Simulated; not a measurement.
# CHO₂Si (doublet): what the fields show

```xyz
5

O    -0.8035    1.4268    0.6546
C    -0.2149    0.7077   -0.1012
Si    1.1133   -0.7838    0.5222
O     0.2859   -2.0657    0.1488
H    -0.3808    0.7150   -1.2244
```

All numbers below come from UKS PBE/def2-SVP.

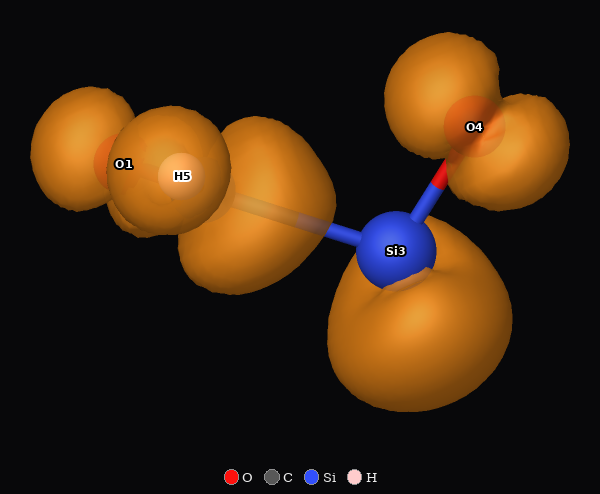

Figure 1. Isosurfaces of the spin density at +0.02 (orange) and −0.02 e/Å³ (purple), seen from one side.

Describe the spin distribution.

Answer. The unpaired spin (1 electron) lies mostly on Si3 (about 0.3), O4 (about 0.2), C2 (about 0.2), O1 (about 0.2) and H5 (about 0.1), in electrons by Hirshfeld's partition.

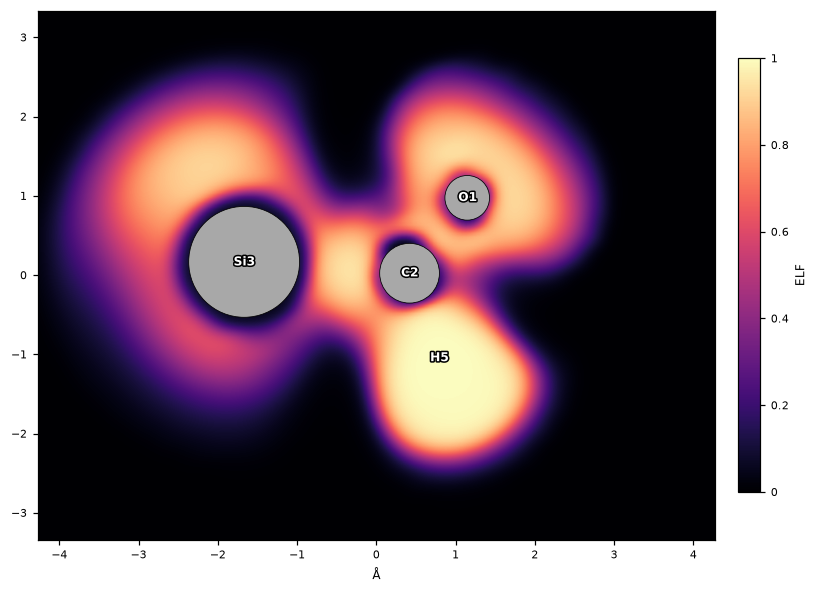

Figure 2. ELF on the plane of atoms O1, C2 and Si3. Grey discs cover the atomic cores.

What do the fields say about this system?

Answer. Atoms in the plane: O, C, Si and H. C–O (1.20 Å): the ELF peaks at about 0.85 between the atoms: a multiple bond. C–Si (2.09 Å): the ELF peaks at about 0.95 between the atoms (a shared electron pair). C–H (1.14 Å): the ELF climbs to about 1 towards the hydrogen, as it does in any bond to H; an ordinary covalent bond to hydrogen. The ELF also peaks beside O1 and Si3, away from the bonds: non-bonding electrons, paired or unpaired.

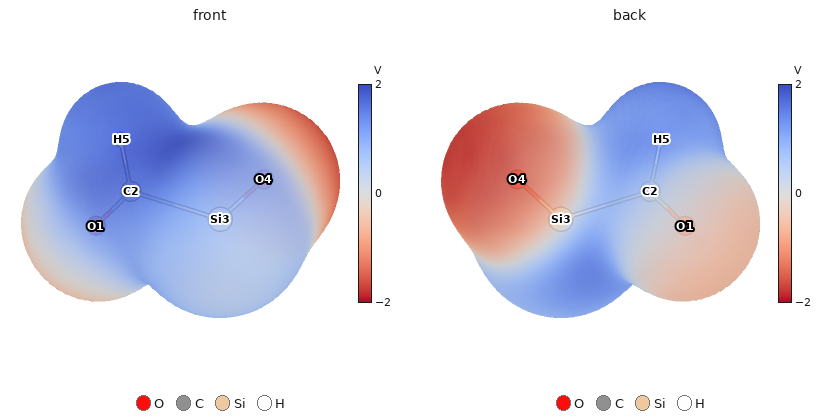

Figure 3. The electrostatic potential painted on the density surface at 0.002 e/bohr³, seen from the front and from behind; red is negative and blue positive.

Which sites attract a positive test charge, and which a negative one?

Answer. A positive charge is drawn to the negative regions and a negative charge to the positive ones. The most negative region (about −1.8 V, or −42 kcal/mol for a unit charge) lies over O4, the most positive (about +1.9 V, or +44 kcal/mol for a unit charge) over Si3. O4 is a likely acceptor of a hydrogen bond.

Run time: the PBE/def2-SVP relaxation behind this (5 atoms in its input) took 14 s of wall time on 2 threads of Intel Xeon Platinum 8488C (Sapphire Rapids), with a peak memory of 0.17 GiB. The command was `dft run input.yaml --threads 2 --pin off --max-ram 3072MiB --backend cpu --events-out ev --progress --plain --runs-dir out`. The host was shared with other jobs. The program was a development build.
